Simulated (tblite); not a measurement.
# C₅H₁₂Si: molecular dynamics

System: C₅H₁₂Si, SMILES C=C(C)CC[SiH3].
Method: GFN2-xTB Langevin dynamics, gas phase (tblite 0.8.0).

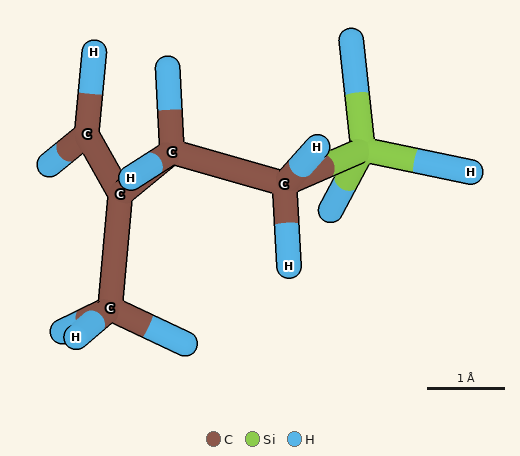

*The structure as given in the input (stick view, seen at a tilt).*

Bond lengths as drawn: C–C 1.32 to 1.53 Å, C–H 1.08 to 1.10 Å, C–Si 1.90 Å and H–Si 1.46 to 1.47 Å.

**Input**
```
{"job": {"kind": "md", "xc": "GFN2-xTB", "basis": "xTB", "temperature": 400, "steps": 2000, "every": 50}, "charge": 0, "multiplicity": 1}
C     -1.127315     1.274869     1.162705
C     -0.993908     0.164509     0.454985
C     -1.823908    -0.109515    -0.761992
C      0.007997    -0.893485     0.820690
C      1.104717    -1.061157    -0.236403
Si     2.024149     0.556021    -0.634814
H     -1.845834     2.034272     0.902946
H     -0.527143     1.470247     2.035250
H     -1.201914    -0.081607    -1.656212
H     -2.611954     0.631133    -0.870323
H     -2.275305    -1.099123    -0.700587
H      0.471776    -0.634290     1.774650
H     -0.513484    -1.848171     0.951487
H      1.817424    -1.806276     0.124107
H      0.671191    -1.475976    -1.147963
H      3.147911     0.231931    -1.518908
H      2.528313     1.151152     0.603285
H      1.138527     1.501783    -1.314561
```

The first line tells a small driver script what to run in tblite; the rest is the geometry in Å.

Run on 1 CPU thread, shared host.

Run as:
```bash
OMP_NUM_THREADS=1 python <driver script> task.json out
```

**Output**
```
t/fs     T/K      E/eV
    0.0   339.3   -504.02414
   25.0   163.0   -503.54627
   50.0   256.2   -503.43381
   75.0   317.5   -503.42617
  100.0   322.0   -503.31606
  125.0   430.4   -503.41275
  150.0   402.6   -503.06836
  175.0   532.9   -503.10630
  200.0   508.2   -503.10554
  225.0   329.8   -502.81870
  250.0   501.9   -503.03355
  275.0   551.6   -502.86470
  300.0   522.5   -502.71292
  325.0   372.0   -502.81036
  350.0   435.7   -503.13364
  375.0   441.1   -502.93262
  400.0   535.8   -502.88464
  425.0   506.0   -502.86729
  450.0   433.9   -502.88020
  475.0   447.0   -502.91415
  500.0   584.3   -502.83243
  525.0   445.3   -502.80850
  550.0   442.6   -502.97838
  575.0   383.9   -502.97660
  600.0   410.5   -503.00707
  625.0   469.5   -502.78284
  650.0   570.7   -503.06856
  675.0   428.2   -502.91131
  700.0   454.9   -502.93279
  725.0   333.6   -502.89565
  750.0   314.5   -503.08867
  775.0   333.3   -503.04964
  800.0   405.3   -503.28831
  825.0   425.6   -502.96221
  850.0   328.2   -502.94351
  875.0   408.2   -502.79933
  900.0   530.5   -502.91782
  925.0   434.9   -502.88382
  950.0   565.5   -503.00495
  975.0   456.6   -502.73307
 1000.0   424.4   -502.97434
```

**Trajectory as extended XYZ (Å, eV, eV/Å), 6 of the 41 frames kept, from step=0 to step=40**
```
18
Properties=species:S:1:pos:R:3:forces:R:3 step=0 time_fs=0.0 energy=-504.02414 temperature=339.3
C    -1.1273    1.2749    1.1627   -0.0031  -0.0005   0.0025
C    -0.9939    0.1645    0.4550    0.0079   0.0021  -0.0032
C    -1.8239   -0.1095   -0.7620   -0.0029  -0.0001   0.0004
C     0.0080   -0.8935    0.8207    0.0052  -0.0042  -0.0018
C     1.1047   -1.0612   -0.2364    0.0040  -0.0002  -0.0045
Si    2.0241    0.5560   -0.6348    0.0048   0.0025   0.0008
H    -1.8458    2.0343    0.9029   -0.0016   0.0021  -0.0042
H    -0.5271    1.4702    2.0352    0.0033  -0.0019  -0.0008
H    -1.2019   -0.0816   -1.6562   -0.0037  -0.0028  -0.0005
H    -2.6120    0.6311   -0.8703   -0.0051  -0.0005   0.0001
H    -2.2753   -1.0991   -0.7006   -0.0044  -0.0006   0.0005
H     0.4718   -0.6343    1.7746   -0.0018  -0.0014   0.0010
H    -0.5135   -1.8482    0.9515   -0.0014  -0.0011   0.0053
H     1.8174   -1.8063    0.1241   -0.0014   0.0010   0.0045
H     0.6712   -1.4760   -1.1480   -0.0046   0.0041  -0.0034
H     3.1479    0.2319   -1.5189    0.0016   0.0001   0.0013
H     2.5283    1.1512    0.6033    0.0018  -0.0004   0.0032
H     1.1385    1.5018   -1.3146    0.0015   0.0019  -0.0010
18
Properties=species:S:1:pos:R:3:forces:R:3 step=8 time_fs=200.0 energy=-503.10554 temperature=508.2
C    -1.5338    0.6164    1.5924    0.0888   0.2001  -0.4199
C    -1.0625   -0.1329    0.5943   -2.3975   0.6293  -0.1521
C    -2.0489   -0.2263   -0.5883   -0.2810   1.0596   0.9977
C     0.1886   -0.9262    0.5877    1.0458   1.5510   0.9459
C     0.9894   -0.6005   -0.6967    0.9316  -1.6431   0.4815
Si    2.3024    0.8258   -0.6524    0.8420  -0.1886   0.2323
H    -2.4591    1.1927    1.5348    0.2790  -0.4264  -0.2663
H    -1.0251    0.8080    2.4987    0.6545  -0.0912   0.6412
H    -2.1341    0.6859   -1.2052    0.7245  -0.4401   0.1209
H    -3.0637   -0.3105   -0.2011   -0.0333  -0.1672   0.3028
H    -1.8870   -1.0921   -1.1509    0.4354  -1.0218  -1.0959
H     0.7871   -0.5604    1.4638   -0.3049  -0.3337  -0.4309
H     0.0474   -1.9903    0.7892   -0.2666   0.0450  -0.5248
H     1.5098   -1.5811   -0.9074    0.1816   1.0229   0.0059
H     0.3010   -0.5445   -1.5168   -0.2949   0.5133  -0.4754
H     3.3608    0.5640   -1.6132    0.0236  -0.4756  -0.6282
H     3.2883    0.9094    0.4969   -1.0011  -0.1465  -0.0130
H     2.0332    2.2099   -1.0526   -0.6275  -0.0871   0.2785
18
Properties=species:S:1:pos:R:3:forces:R:3 step=16 time_fs=400.0 energy=-502.88464 temperature=535.8
C    -1.0318    0.4309    1.6519    1.1157  -0.3299   0.0946
C    -1.1150   -0.1844    0.4810    1.5965  -0.0005   0.0829
C    -2.1199    0.0178   -0.6061   -0.0784   0.4230   0.4433
C    -0.0126   -1.1074    0.0992    2.2438  -0.9943  -0.7933
C     0.9562   -0.4996   -1.0087   -0.2409   1.4253   1.2490
Si    2.2517    0.8535   -0.2385   -0.0537  -1.2183  -3.3538
H    -1.7920    1.0885    1.9028   -1.1340   1.1958   0.6358
H    -0.1860    0.3777    2.3853   -1.0418  -0.4184  -0.9465
H    -1.7253    0.4160   -1.5544    0.1077   0.2239   0.6799
H    -2.9698    0.6201   -0.2617    0.2325  -0.2573  -0.2455
H    -2.3817   -0.9826   -0.8400   -1.0023  -0.8784  -0.3884
H     0.5931   -1.5608    0.9328   -0.2298   1.4263  -0.0292
H    -0.2585   -2.0652   -0.3292   -1.4102  -0.2426  -0.6345
H     1.3610   -1.3028   -1.5917    0.6599  -0.3633   0.0763
H     0.3755    0.0794   -1.7612    0.1215  -0.3283   0.6862
H     2.0773    1.8695   -1.3193    0.0081   0.1279   0.4462
H     3.6989    0.5285   -0.5523   -0.7238  -0.1266   0.7037
H     1.7300    1.3089    0.9747   -0.1708   0.3358   1.2933
18
Properties=species:S:1:pos:R:3:forces:R:3 step=24 time_fs=600.0 energy=-503.00707 temperature=410.5
C    -0.9370   -0.6830    1.8652   -1.9482   0.0933   1.7566
C    -0.7900   -0.6259    0.5834   -0.2170   1.0658  -1.8208
C    -1.7748   -0.0050   -0.3277   -2.7740   0.1174  -0.8012
C     0.3279   -1.2020   -0.1624    3.4024   0.1251   0.3426
C     1.2212   -0.2647   -1.1271   -0.9294  -0.5229   1.8918
Si    1.6776    1.4937   -0.3669    1.4825  -2.4165  -0.5070
H    -1.8296   -0.3122    2.3720    0.1285   0.2643  -0.4022
H    -0.4499   -1.3454    2.4991    1.4995  -0.6337   0.7748
H    -1.4425    0.8114   -0.9483    0.7757  -0.2449  -0.4873
H    -2.6903    0.4874    0.0963    0.7402  -0.7134   0.6002
H    -2.2306   -0.8384   -0.9661    0.8233   1.0514   0.4536
H     1.1043   -1.5889    0.5528   -0.7693   0.0059  -0.2703
H    -0.0330   -2.0346   -0.7285   -0.1326  -0.5191  -0.5729
H     2.0497   -0.8933   -1.4663   -0.1468   0.3283   0.0917
H     0.5482   -0.0849   -1.9235   -0.2389   0.2642  -1.2383
H     3.0932    1.7299   -0.7964   -0.6528   0.1984   0.1258
H     1.5680    1.4782    1.0563    0.0791   0.0441   0.7468
H     0.5711    2.1460   -0.8972   -1.1222   1.4922  -0.6841
18
Properties=species:S:1:pos:R:3:forces:R:3 step=32 time_fs=800.0 energy=-503.28831 temperature=405.3
C    -1.4320   -0.4036    1.6480   -0.1185   0.6383  -1.3361
C    -0.9801   -0.3771    0.3881    1.0442  -1.7554   0.8917
C    -1.7846    0.0817   -0.7579   -1.1948   0.1975   0.7053
C     0.2692   -1.1701    0.0609   -0.5516   0.4887  -1.6929
C     1.3814   -0.4727   -0.7713   -0.7614  -0.6752  -0.4739
Si    1.9039    1.2977   -0.2579   -1.0211  -0.2211   1.3125
H    -2.3373    0.1678    1.7812   -0.1053  -0.2643   0.6801
H    -0.9450   -0.9178    2.4555   -0.0029   0.3310   0.0133
H    -1.7090    1.1508   -0.8359   -0.3111   0.5626  -0.0880
H    -2.8294   -0.2382   -0.5168    0.6153   0.5643  -0.6853
H    -1.4557   -0.3268   -1.6850    0.1385  -0.4547  -0.5083
H     0.7757   -1.3488    0.9268    1.0150  -0.7176   2.8141
H    -0.0104   -2.1762   -0.3434    0.1188   0.8183  -0.1844
H     2.2283   -1.1505   -0.6955    0.3813   0.0787   0.2363
H     1.1248   -0.5802   -1.8268   -0.1426   0.5870  -0.1943
H     1.8163    1.5152    1.3035   -0.1328  -0.2067  -1.3714
H     1.1001    2.3005   -0.9912    0.2006  -0.1919   0.2079
H     3.3057    1.3347   -0.5091    0.8283   0.2206  -0.3265
18
Properties=species:S:1:pos:R:3:forces:R:3 step=40 time_fs=1000.0 energy=-502.97434 temperature=424.4
C    -1.7737   -1.2273    1.0559    0.4906  -1.1125   1.4633
C    -0.9484   -0.6090    0.2501    0.8583  -0.0812  -1.8553
C    -1.4200    0.1766   -0.9569   -1.3371   1.2296   1.5859
C     0.4959   -1.0967    0.1287    0.7555   2.0459   0.9545
C     1.5061   -0.1795   -0.6308   -0.3094  -1.4974  -0.5713
Si    1.7332    1.5255    0.0972   -0.3636   1.0442  -0.7866
H    -2.8367   -1.1427    0.9914   -0.1911   0.1294   0.2205
H    -1.3310   -1.9151    1.8287   -0.8065   0.8443  -0.6985
H    -1.1297    1.2167   -0.8040    0.3768   0.0995  -0.2012
H    -2.5278    0.2566   -0.9684    0.4989  -0.4961  -0.0700
H    -1.0710   -0.1464   -1.9078    0.2357  -0.4718  -0.4389
H     0.9245   -1.3841    1.0780   -0.1832  -0.3664   0.2625
H     0.3089   -1.8755   -0.5216    0.2392  -2.3345  -1.0133
H     2.4541   -0.7271   -1.0107   -1.3957   0.6623   1.1150
H     0.8972   -0.0725   -1.5185    0.5193   0.5796  -0.7488
H     0.7455    1.9741    1.0640   -0.1481  -0.2399   0.3469
H     1.3397    2.3427   -1.1019    0.3813   0.0607   0.3516
H     3.0358    1.8915    0.5968    0.3793  -0.0958   0.0837
```

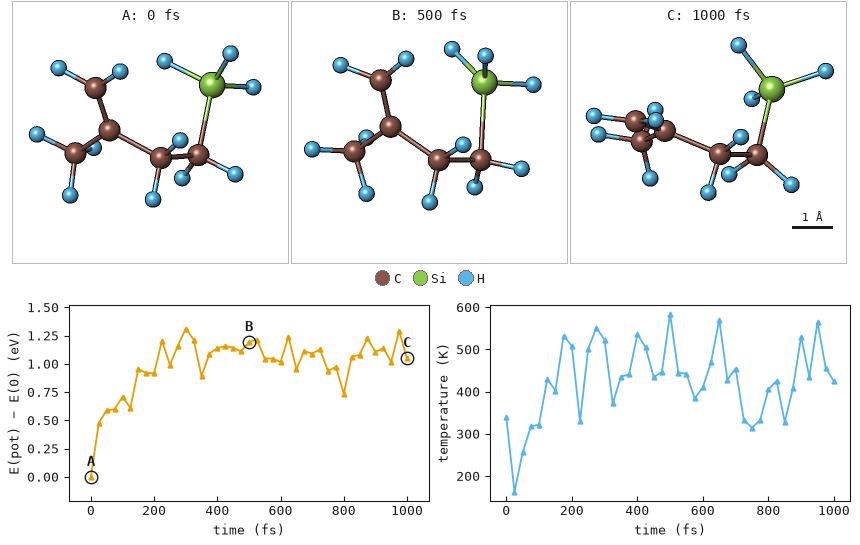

*Frames of the molecular dynamics (ball-and-stick, seen at a tilt) above the curves, on which the letters mark them.*

The trajectory kept here has 41 frames over 1000 fs. The temperature starts at 339 K, ranges from 163 to 584 K and averages 436 K over the second half. The potential energy ends 1.050 eV above its first value. After an unweighted best fit of the last frame on the first, the root-mean-square displacement is 1.26 Å, and H17 has moved furthest (3.31 Å).

**Results in brief**

- outcome: finished
- mean temperature over the second half: 436 K
- trajectory: 41 frames kept, 1000 fs
- wall time: 39 s
- peak memory: 0.19 GiB
